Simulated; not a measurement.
## C2H4ClSi: geometry relaxation

System: C2H4ClSi, multiplicity 2, SMILES C=C[SiH]Cl.
Method: HF/6-31G*, UHF.

The geometry comes from this level: PBE0-D4/def2-TZVP. Figures and captions count atoms from 1; the log counts them from 0 in places.

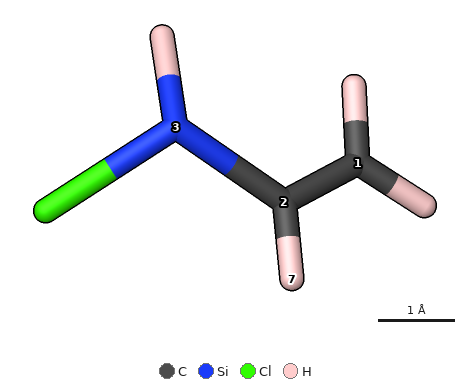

The input geometry (stick view, seen at a tilt; atoms are numbered from 1 in the order of the input).

## The input
```yaml
crystal:
  periodic: [false, false, false]
  atoms:
    - {symbol: C, position_ang: [0.647000, 1.027000, -0.659700]}
    - {symbol: C, position_ang: [0.628500, -0.066700, 0.105400]}
    - {symbol: Si, position_ang: [-0.903600, -0.642600, 0.947100]}
    - {symbol: Cl, position_ang: [-1.031600, -2.697900, 0.941300]}
    - {symbol: H, position_ang: [-0.256900, 1.588200, -0.880600]}
    - {symbol: H, position_ang: [1.563900, 1.404900, -1.102500]}
    - {symbol: H, position_ang: [1.561300, -0.591000, 0.301600]}
    - {symbol: H, position_ang: [-2.116300, -0.079100, 0.291500]}
basis:
  gaussian:
    orbitals: "6-31G*"
magnetization:
  spin_polarized: true
  initial_magnetization: 1
relax:
  f_tol: 0.002
hamiltonian:
  xc: hf
output: {orbitals: {seedname: orbitals}}
```

Launch command:
```bash
dft run job.yaml --threads 1 --pin off --max-ram 3480MiB --events-out events.jsonl --progress --plain --runs-dir runs
```

## Log
```
The last accepted step is kept in runs//last_step.txt (removed where the run ends without a failure and the disk answers)
Functional definition: HF
  name "HF"
  exchange = exact_x
  correlation = 0
828 factors; integrals over basis functions are off by at most 4.2e-4 eV
mean field evaluation 1: about -22486.5394 eV, gradient 1.7e1 eV
mean field evaluation 2: about -22486.6051 eV, gradient 1.7e1 eV
mean field evaluation 4: about -22488.8523 eV, gradient 2.3e0 eV
mean field evaluation 8: about -22488.9486 eV, gradient 4.3e-1 eV
mean field evaluation 16: about -22488.9837 eV, gradient 5.4e-2 eV
mean field -22488.98399776 eV, -826.4549183367 hartree, gradient 7.0e-5 eV, S^2 0.886034; 0 other end points of the search recorded, 0 dependent functions left out
the calculation of the forces begins
reference -22488.98399776 eV, -826.4549183367 hartree; 24, 23 occupied and 52, 53 virtual orbitals, 828 factors
relax step   1: F+E_penalty+E_count = -22488.98399776 eV  Δ(F+E_penalty+E_count) = +0.000e0 eV  max|allowed force component| = 6.912e-1 eV/Å  Δτ_max = 0.0000 Å  (71 SCF iters, accepted)
these checks for a lower state are left out or cut short: starts, cluster_reference, orbital_swaps, neighbouring_geometries, increment
828 factors; integrals over basis functions are off by at most 4.3e-4 eV
mean field -22488.99826616 eV, -826.4554426908 hartree, gradient 1.9e-5 eV, S^2 0.900406; 0 other end points of the search recorded, 0 dependent functions left out
the calculation of the forces begins
reference -22488.99826616 eV, -826.4554426908 hartree; 24, 23 occupied and 52, 53 virtual orbitals, 828 factors
relax step   2: F+E_penalty+E_count = -22488.99826616 eV  Δ(F+E_penalty+E_count) = -1.427e-2 eV  max|allowed force component| = 2.087e-1 eV/Å  Δτ_max = 0.0232 Å  (49 SCF iters, accepted)
these checks for a lower state are left out or cut short: starts, cluster_reference, orbital_swaps, neighbouring_geometries, increment
828 factors; integrals over basis functions are off by at most 4.2e-4 eV
mean field evaluation 32: about -22488.9990 eV, gradient 1.5e-5 eV
mean field -22488.99897556 eV, -826.4554687609 hartree, gradient 2.4e-5 eV, S^2 0.907687; 0 other end points of the search recorded, 0 dependent functions left out
the calculation of the forces begins
reference -22488.99897556 eV, -826.4554687609 hartree; 24, 23 occupied and 52, 53 virtual orbitals, 828 factors
relax step   3: F+E_penalty+E_count = -22488.99897556 eV  Δ(F+E_penalty+E_count) = -7.094e-4 eV  max|allowed force component| = 7.249e-2 eV/Å  Δτ_max = 0.0144 Å  (40 SCF iters, accepted)
these checks for a lower state are left out or cut short: starts, cluster_reference, orbital_swaps, neighbouring_geometries, increment
828 factors; integrals over basis functions are off by at most 4.3e-4 eV
mean field -22488.99957253 eV, -826.4554906991 hartree, gradient 1.6e-5 eV, S^2 0.908930; 0 other end points of the search recorded, 0 dependent functions left out
the calculation of the forces begins
reference -22488.99957253 eV, -826.4554906991 hartree; 24, 23 occupied and 52, 53 virtual orbitals, 828 factors
relax step   4: F+E_penalty+E_count = -22488.99957253 eV  Δ(F+E_penalty+E_count) = -5.970e-4 eV  max|allowed force component| = 2.649e-2 eV/Å  Δτ_max = 0.0095 Å  (49 SCF iters, accepted)
these checks for a lower state are left out or cut short: starts, cluster_reference, orbital_swaps, neighbouring_geometries, increment
828 factors; integrals over basis functions are off by at most 4.3e-4 eV
mean field -22488.99975596 eV, -826.4554974399 hartree, gradient 2.2e-5 eV, S^2 0.909345; 0 other end points of the search recorded, 0 dependent functions left out
the calculation of the forces begins
reference -22488.99975596 eV, -826.4554974399 hartree; 24, 23 occupied and 52, 53 virtual orbitals, 828 factors
relax step   5: F+E_penalty+E_count = -22488.99975596 eV  Δ(F+E_penalty+E_count) = -1.834e-4 eV  max|allowed force component| = 1.259e-2 eV/Å  Δτ_max = 0.0092 Å  (39 SCF iters, accepted)
these checks for a lower state are left out or cut short: starts, cluster_reference, orbital_swaps, neighbouring_geometries, increment
828 factors; integrals over basis functions are off by at most 4.3e-4 eV
mean field -22488.99998185 eV, -826.4555057413 hartree, gradient 3.6e-5 eV, S^2 0.911923; 0 other end points of the search recorded, 0 dependent functions left out
the calculation of the forces begins
reference -22488.99998185 eV, -826.4555057413 hartree; 24, 23 occupied and 52, 53 virtual orbitals, 828 factors
relax step   6: F+E_penalty+E_count = -22488.99998185 eV  Δ(F+E_penalty+E_count) = -2.259e-4 eV  max|allowed force component| = 1.005e-2 eV/Å  Δτ_max = 0.0255 Å  (39 SCF iters, accepted)
these checks for a lower state are left out or cut short: starts, cluster_reference, orbital_swaps, neighbouring_geometries, increment
828 factors; integrals over basis functions are off by at most 4.3e-4 eV
mean field -22488.99999448 eV, -826.4555062055 hartree, gradient 2.6e-5 eV, S^2 0.912477; 0 other end points of the search recorded, 0 dependent functions left out
the calculation of the forces begins
reference -22488.99999448 eV, -826.4555062055 hartree; 24, 23 occupied and 52, 53 virtual orbitals, 828 factors
relax step   7: F+E_penalty+E_count = -22488.99999448 eV  Δ(F+E_penalty+E_count) = -1.263e-5 eV  max|allowed force component| = 1.050e-2 eV/Å  Δτ_max = 0.0055 Å  (52 SCF iters, accepted)
these checks for a lower state are left out or cut short: starts, cluster_reference, orbital_swaps, neighbouring_geometries, increment
828 factors; integrals over basis functions are off by at most 4.3e-4 eV
mean field -22489.00000238 eV, -826.4555064958 hartree, gradient 6.4e-5 eV, S^2 0.912563; 0 other end points of the search recorded, 0 dependent functions left out
the calculation of the forces begins
reference -22489.00000238 eV, -826.4555064958 hartree; 24, 23 occupied and 52, 53 virtual orbitals, 828 factors
relax step   8: F+E_penalty+E_count = -22489.00000238 eV  Δ(F+E_penalty+E_count) = -7.900e-6 eV  max|allowed force component| = 3.325e-3 eV/Å  Δτ_max = 0.0010 Å  (43 SCF iters, accepted)
these checks for a lower state are left out or cut short: starts, cluster_reference, orbital_swaps, neighbouring_geometries, increment
828 factors; integrals over basis functions are off by at most 4.3e-4 eV
mean field evaluation 64: about -22489.0000 eV, gradient 1.6e-5 eV
mean field -22489.00000315 eV, -826.4555065242 hartree, gradient 3.3e-5 eV, S^2 0.912481; 0 other end points of the search recorded, 0 dependent functions left out
the calculation of the forces begins
reference -22489.00000315 eV, -826.4555065242 hartree; 24, 23 occupied and 52, 53 virtual orbitals, 828 factors
relax step   9: F+E_penalty+E_count = -22489.00000315 eV  Δ(F+E_penalty+E_count) = -7.720e-7 eV  max|allowed force component| = 2.572e-3 eV/Å  Δτ_max = 0.0008 Å  (34 SCF iters, accepted)
these checks for a lower state are left out or cut short: starts, cluster_reference, orbital_swaps, neighbouring_geometries, increment
828 factors; integrals over basis functions are off by at most 4.3e-4 eV
mean field -22489.00000338 eV, -826.4555065326 hartree, gradient 2.8e-5 eV, S^2 0.912480; 0 other end points of the search recorded, 0 dependent functions left out
the calculation of the forces begins
reference -22489.00000338 eV, -826.4555065326 hartree; 24, 23 occupied and 52, 53 virtual orbitals, 828 factors
relax step  10: F+E_penalty+E_count = -22489.00000338 eV  Δ(F+E_penalty+E_count) = -2.279e-7 eV  max|allowed force component| = 1.217e-3 eV/Å  Δτ_max = 0.0006 Å  (29 SCF iters, accepted)
```

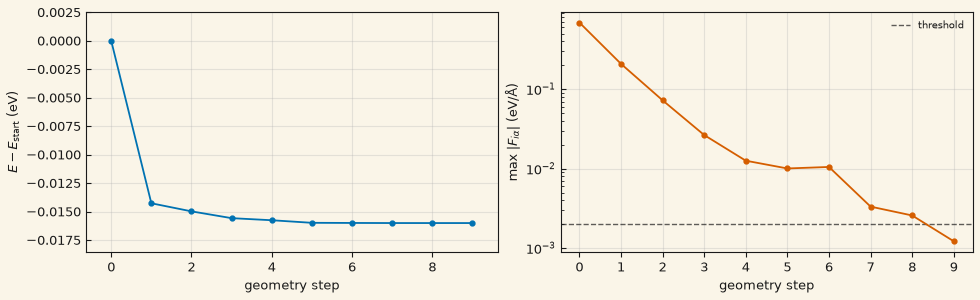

Progress of the relaxation, step by step (the first geometry is step 0 here and step 1 in the log).

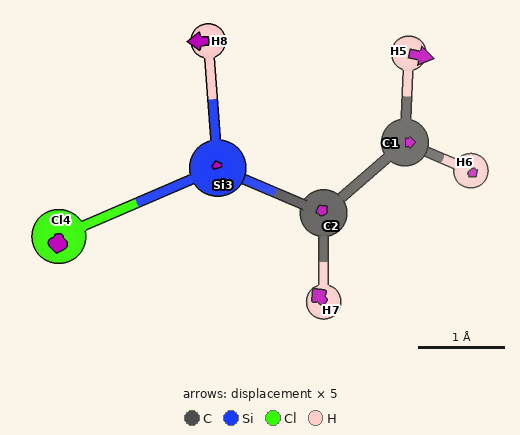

The starting structure with the displacements as pink arrows, magnified 5 times (ball-and-stick view, seen at a tilt). The two geometries are laid on each other by the best rigid fit. The largest move after the best rigid fit is that of H5, 0.063 Å. Largest moves by element: H 0.063 Å, Cl 0.060 Å, C 0.027 Å, Si 0.020 Å. Distances before and after: Si3–Cl4 2.059 → 2.076 Å, Si3–H8 1.489 → 1.473 Å, C1–C2 1.335 → 1.347 Å, C1–H5 1.087 → 1.077 Å. After 9 geometry steps the energy has fallen by 0.016 eV. The largest force component goes from 0.69 to 0.0012 eV/Å. (Atoms are counted from 1 in the order of the input.)

```
828 factors; integrals over basis functions are off by at most 4.3e-4 eV
mean field -22489.00000338 eV, -826.4555065326 hartree, gradient 2.8e-5 eV, S^2 0.912480; 1 other end points of the search recorded, 0 dependent functions left out
the calculation of the forces begins
reference -22489.00000338 eV, -826.4555065326 hartree; 24, 23 occupied and 52, 53 virtual orbitals, 828 factors
Total energy: -22489.00000338 eV, -826.4555065326 hartree
Atom 0 at     0.660813     1.050146    -0.661213 Å, force     0.000983    -0.001210     0.000546 eV/Å
Atom 1 at     0.613348    -0.070671     0.083698 Å, force    -0.001217    -0.000102     0.000205 eV/Å
Atom 2 at    -0.921908    -0.638881     0.940800 Å, force    -0.000703    -0.000967    -0.000530 eV/Å
Atom 3 at    -1.020641    -2.711984     0.998016 Å, force    -0.000081     0.001024     0.000061 eV/Å
Atom 4 at    -0.217593     1.636476    -0.871440 Å, force    -0.000117     0.000373    -0.000068 eV/Å
Atom 5 at     1.580409     1.410777    -1.089008 Å, force     0.000137     0.000103    -0.000160 eV/Å
Atom 6 at     1.532845    -0.605626     0.263054 Å, force     0.000634     0.001077    -0.000563 eV/Å
Atom 7 at    -2.134973    -0.127437     0.280194 Å, force     0.000363    -0.000299     0.000509 eV/Å
Dipole moment:     0.174353     0.535191    -0.113420 e Å
```

## Trajectory as extended XYZ (Å, eV, eV/Å), 10 frames, from step=1 to step=10
```
8
Properties=species:S:1:pos:R:3:forces:R:3 step=1 energy=-22488.98400
C     0.6470    1.0270   -0.6597    0.0759   0.6912  -0.4840
C     0.6285   -0.0667    0.1054    0.3535  -0.5376   0.2561
Si   -0.9036   -0.6426    0.9471   -0.3947   0.3574  -0.0084
Cl   -1.0316   -2.6979    0.9413   -0.0284  -0.3201   0.0023
H    -0.2569    1.5882   -0.8806    0.3329  -0.1600   0.0462
H     1.5639    1.4049   -1.1025   -0.3199  -0.0913   0.1348
H     1.5613   -0.5910    0.3016   -0.2661   0.1942  -0.0821
H    -2.1163   -0.0791    0.2915    0.2469  -0.1339   0.1351
8
Properties=species:S:1:pos:R:3:forces:R:3 step=2 energy=-22488.99827
C     0.6527    1.0361   -0.6650    0.0106   0.2087  -0.1610
C     0.6240   -0.0693    0.0956    0.0960  -0.1647   0.1413
Si   -0.9084   -0.6426    0.9517   -0.1050   0.0122  -0.0456
Cl   -1.0412   -2.7146    0.9516    0.0044  -0.0011   0.0099
H    -0.2397    1.5978   -0.8930    0.0679  -0.0319   0.0203
H     1.5671    1.4137   -1.0948   -0.0601  -0.0361   0.0346
H     1.5524   -0.5850    0.2963   -0.0546   0.0448  -0.0422
H    -2.1146   -0.0932    0.3015    0.0408  -0.0319   0.0427
8
Properties=species:S:1:pos:R:3:forces:R:3 step=3 energy=-22488.99898
C     0.6562    1.0406   -0.6666   -0.0010   0.0150   0.0315
C     0.6244   -0.0631    0.1029   -0.0400  -0.0513  -0.0725
Si   -0.9143   -0.6442    0.9472    0.0083   0.0018   0.0481
Cl   -1.0390   -2.7180    0.9583    0.0147   0.0290  -0.0085
H    -0.2306    1.6085   -0.8899   -0.0136   0.0049  -0.0010
H     1.5696    1.4096   -1.0997    0.0223  -0.0079   0.0014
H     1.5486   -0.5868    0.2895    0.0116   0.0121   0.0186
H    -2.1227   -0.1037    0.3024   -0.0024  -0.0036  -0.0176
8
Properties=species:S:1:pos:R:3:forces:R:3 step=4 energy=-22488.99957
C     0.6566    1.0415   -0.6657   -0.0035  -0.0123   0.0065
C     0.6212   -0.0682    0.0956   -0.0265   0.0181   0.0007
Si   -0.9155   -0.6422    0.9485    0.0235  -0.0126  -0.0002
Cl   -1.0345   -2.7156    0.9611    0.0020   0.0102   0.0057
H    -0.2291    1.6112   -0.8888   -0.0133   0.0063  -0.0008
H     1.5714    1.4096   -1.0964    0.0202  -0.0009   0.0039
H     1.5463   -0.5877    0.2888    0.0090  -0.0107  -0.0070
H    -2.1241   -0.1058    0.3011   -0.0114   0.0019  -0.0086
8
Properties=species:S:1:pos:R:3:forces:R:3 step=5 energy=-22488.99976
C     0.6571    1.0431   -0.6648    0.0000   0.0054  -0.0013
C     0.6194   -0.0692    0.0924   -0.0126   0.0020   0.0086
Si   -0.9165   -0.6416    0.9471    0.0106  -0.0013  -0.0087
Cl   -1.0319   -2.7146    0.9698    0.0010   0.0017   0.0049
H    -0.2274    1.6161   -0.8855   -0.0026   0.0023   0.0010
H     1.5736    1.4107   -1.0933    0.0062  -0.0041   0.0019
H     1.5436   -0.5919    0.2824    0.0026  -0.0041  -0.0052
H    -2.1257   -0.1098    0.2960   -0.0052  -0.0019  -0.0012
8
Properties=species:S:1:pos:R:3:forces:R:3 step=6 energy=-22488.99998
C     0.6599    1.0492   -0.6615    0.0010   0.0031  -0.0100
C     0.6144   -0.0707    0.0847    0.0051  -0.0053   0.0083
Si   -0.9206   -0.6401    0.9419   -0.0053   0.0096  -0.0074
Cl   -1.0236   -2.7128    0.9939    0.0005  -0.0021  -0.0005
H    -0.2201    1.6326   -0.8743    0.0100  -0.0025   0.0033
H     1.5795    1.4109   -1.0889   -0.0094   0.0013   0.0026
H     1.5355   -0.6027    0.2658   -0.0069   0.0016  -0.0013
H    -2.1327   -0.1236    0.2826    0.0050  -0.0058   0.0050
8
Properties=species:S:1:pos:R:3:forces:R:3 step=7 energy=-22488.99999
C     0.6605    1.0497   -0.6618    0.0036   0.0011   0.0105
C     0.6133   -0.0706    0.0840    0.0009   0.0025  -0.0042
Si   -0.9218   -0.6388    0.9414   -0.0019  -0.0002  -0.0060
Cl   -1.0209   -2.7118    0.9974    0.0004  -0.0025   0.0019
H    -0.2178    1.6366   -0.8715    0.0026  -0.0025  -0.0024
H     1.5806    1.4103   -1.0886   -0.0043   0.0005  -0.0041
H     1.5333   -0.6050    0.2629   -0.0031  -0.0001   0.0016
H    -2.1349   -0.1277    0.2803    0.0019   0.0012   0.0028
8
Properties=species:S:1:pos:R:3:forces:R:3 step=8 energy=-22489.00000
C     0.6608    1.0502   -0.6612    0.0016  -0.0033   0.0018
C     0.6131   -0.0707    0.0837   -0.0008   0.0023  -0.0023
Si   -0.9221   -0.6390    0.9407    0.0017   0.0002   0.0012
Cl   -1.0204   -2.7121    0.9982   -0.0008   0.0001  -0.0003
H    -0.2174    1.6368   -0.8716    0.0002   0.0005  -0.0002
H     1.5807    1.4104   -1.0887   -0.0010   0.0021  -0.0012
H     1.5329   -0.6053    0.2627   -0.0011  -0.0009   0.0014
H    -2.1353   -0.1275    0.2803    0.0001  -0.0008  -0.0004
8
Properties=species:S:1:pos:R:3:forces:R:3 step=9 energy=-22489.00000
C     0.6608    1.0502   -0.6612    0.0008  -0.0026  -0.0002
C     0.6133   -0.0706    0.0838   -0.0002   0.0011  -0.0006
Si   -0.9218   -0.6390    0.9409   -0.0004  -0.0002   0.0000
Cl   -1.0210   -2.7121    0.9978    0.0005  -0.0001   0.0001
H    -0.2176    1.6365   -0.8717   -0.0001   0.0006   0.0002
H     1.5805    1.4105   -1.0890   -0.0004   0.0015  -0.0002
H     1.5331   -0.6051    0.2631   -0.0003  -0.0008   0.0006
H    -2.1350   -0.1275    0.2805    0.0000   0.0005   0.0000
8
Properties=species:S:1:pos:R:3:forces:R:3 step=10 energy=-22489.00000
C     0.6608    1.0501   -0.6612    0.0010  -0.0012   0.0005
C     0.6133   -0.0707    0.0837   -0.0012  -0.0001   0.0002
Si   -0.9219   -0.6389    0.9408   -0.0007  -0.0010  -0.0005
Cl   -1.0206   -2.7120    0.9980   -0.0001   0.0010   0.0001
H    -0.2176    1.6365   -0.8714   -0.0001   0.0004  -0.0001
H     1.5804    1.4108   -1.0890    0.0001   0.0001  -0.0002
H     1.5328   -0.6056    0.2631    0.0006   0.0011  -0.0006
H    -2.1350   -0.1274    0.2802    0.0004  -0.0003   0.0005
```

## Summary

- outcome: converged
- total energy: −826.455507 hartree
- basis functions: 76
- largest force: 0.002 eV/Å
- ⟨S²⟩: 0.912
- SCF solution under orbital rotations: stable
- HOMO (either spin): −8.89 eV
- LUMO (either spin): 1.31 eV
- dipole moment: 2.76 D
- hardware: 1 thread of Intel Xeon (Granite Rapids), 16 GiB of memory available, shared host
- wall time: 13 s
- peak memory: 0.2 GiB

## Remarks

⟨S²⟩ is 0.91 against 0.75 for a pure state: the solution is spin-contaminated.
